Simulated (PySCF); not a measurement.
## Geometry relaxation of CGaO2 (charge +1)

The run: geometry relaxation of CGaO2, charge +1. Method and program: PBE0-D3(BJ)/def2-TZVPD geometry optimisation, gas phase (PySCF 2.14.0).

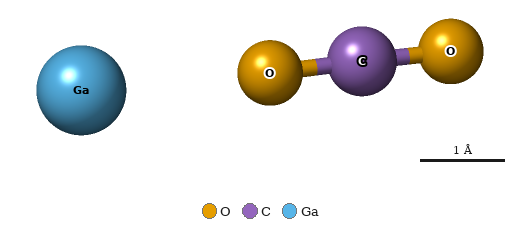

Figure 1. The starting structure (ball-and-stick view, seen at a tilt). Sticks mark near contacts. Bond lengths as drawn: C–O 1.11 to 1.15 Å.

Input file
```
{"job": {"xc": "PBE0", "basis": "def2-TZVPD", "d3": "d3bj", "grid": 3, "kind": "geom", "shake": 0.01}, "charge": 1, "multiplicity": 1, "parts": [{"atoms": "0-2", "charge": 0, "multiplicity": 1}, {"atoms": "3-3", "charge": 1, "multiplicity": 1}]}
O     -1.018442    -0.461674     0.117850
C      0.065321    -0.097218     0.016378
O      1.123513     0.237144    -0.082211
Ga    -3.276158    -1.135450     0.304675
```

The first line tells a small driver script what to run in PySCF; the rest is the geometry in Å.

Hardware: 1 CPU thread, shared host.

Run as:
```bash
OMP_NUM_THREADS=1 python <driver script> task.json out
```

What the program printed
```
step   0  E = -2112.81507878  max force = 0.063697
step   1  E = -2112.81822193  max force = 0.002843
step   2  E = -2112.81823211  max force = 0.000730
step   3  E = -2112.81823845  max force = 0.001167
step   4  E = -2112.81824175  max force = 0.000982
step   5  E = -2112.81824331  max force = 0.000443
optimisation converged
```

Trajectory as extended XYZ (Å, eV, eV/Å), 6 frames, from step=0 to step=5
```
4
Properties=species:S:1:pos:R:3:forces:R:3 step=0 energy=-57492.62670
O    -1.0184   -0.4617    0.1178   -2.7985  -0.8563   0.2593
C     0.0653   -0.0972    0.0164   -0.3704  -0.2322   0.0372
O     1.1235    0.2371   -0.0822    3.2754   1.1218  -0.3058
Ga   -3.2762   -1.1355    0.3047   -0.1066  -0.0333   0.0093
4
Properties=species:S:1:pos:R:3:forces:R:3 step=1 energy=-57492.71223
O    -1.0233   -0.4624    0.1177   -0.0621  -0.0204   0.0045
C     0.0883   -0.1023    0.0147   -0.0478  -0.0132   0.0045
O     1.1674    0.2476   -0.0853    0.1462   0.0453  -0.0123
Ga   -3.3154   -1.1398    0.3094   -0.0362  -0.0118   0.0033
4
Properties=species:S:1:pos:R:3:forces:R:3 step=2 energy=-57492.71250
O    -1.0232   -0.4617    0.1171    0.0163   0.0066  -0.0033
C     0.0893   -0.1017    0.0146   -0.0243  -0.0085   0.0034
O     1.1696    0.2478   -0.0847    0.0375   0.0116  -0.0028
Ga   -3.3188   -1.1413    0.3095   -0.0295  -0.0098   0.0027
4
Properties=species:S:1:pos:R:3:forces:R:3 step=3 energy=-57492.71268
O    -1.0224   -0.4602    0.1159    0.0600   0.0221  -0.0077
C     0.0909   -0.1008    0.0146   -0.0023  -0.0038   0.0024
O     1.1724    0.2479   -0.0835   -0.0398  -0.0120   0.0037
Ga   -3.3240   -1.1439    0.3095   -0.0179  -0.0063   0.0016
4
Properties=species:S:1:pos:R:3:forces:R:3 step=4 energy=-57492.71277
O    -1.0213   -0.4584    0.1145    0.0505   0.0193  -0.0067
C     0.0924   -0.1000    0.0147    0.0074  -0.0010   0.0015
O     1.1744    0.2478   -0.0820   -0.0504  -0.0152   0.0045
Ga   -3.3285   -1.1464    0.3093   -0.0075  -0.0031   0.0007
4
Properties=species:S:1:pos:R:3:forces:R:3 step=5 energy=-57492.71281
O    -1.0204   -0.4566    0.1130    0.0156   0.0076  -0.0033
C     0.0934   -0.0993    0.0149    0.0066  -0.0003   0.0011
O     1.1758    0.2475   -0.0802   -0.0228  -0.0068   0.0023
Ga   -3.3318   -1.1485    0.3087    0.0006  -0.0006  -0.0001
```

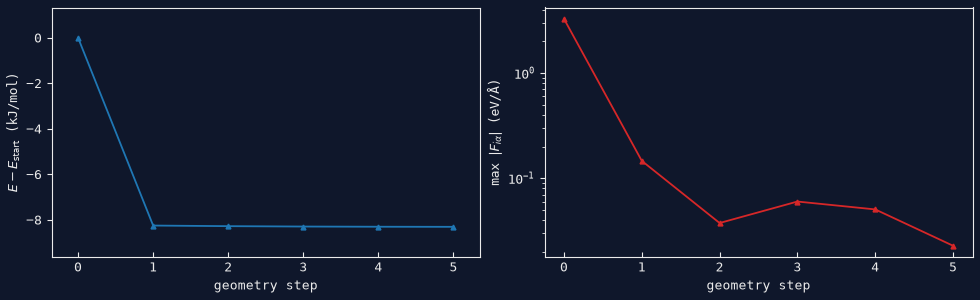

Figure 2. Progress of the relaxation, step by step (steps are counted from 0).

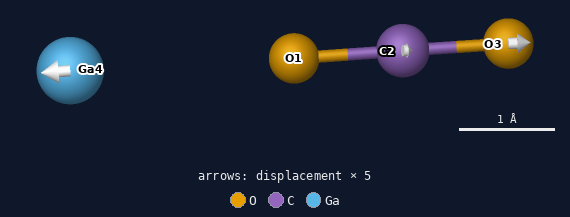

Figure 3. The starting structure with the displacements as white arrows, magnified 5 times (ball-and-stick view, seen at a tilt). The two geometries are laid on each other by the best rigid fit. Over 5 geometry steps the energy falls by 8.31 kJ/mol. Largest force component: 3.3 eV/Å at the start, 0.023 eV/Å at the end. The largest move after the best rigid fit is that of Ga4, 0.063 Å. Largest moves by element: Ga 0.063 Å, O 0.047 Å, C 0.022 Å. Among the contacts that change: C2–O3 1.114 → 1.141 Å, O1–C2 1.148 → 1.174 Å. (Atoms are counted from 1 in the order of the input.)

Summary

```tsv
quantity	value
outcome	converged
total energy	−2112.818243 hartree
point group	Cinfv
wall time	81 s
peak memory	0.63 GiB
```

Hardware: one thread of Arm Neoverse N1. The machine was shared with other jobs.
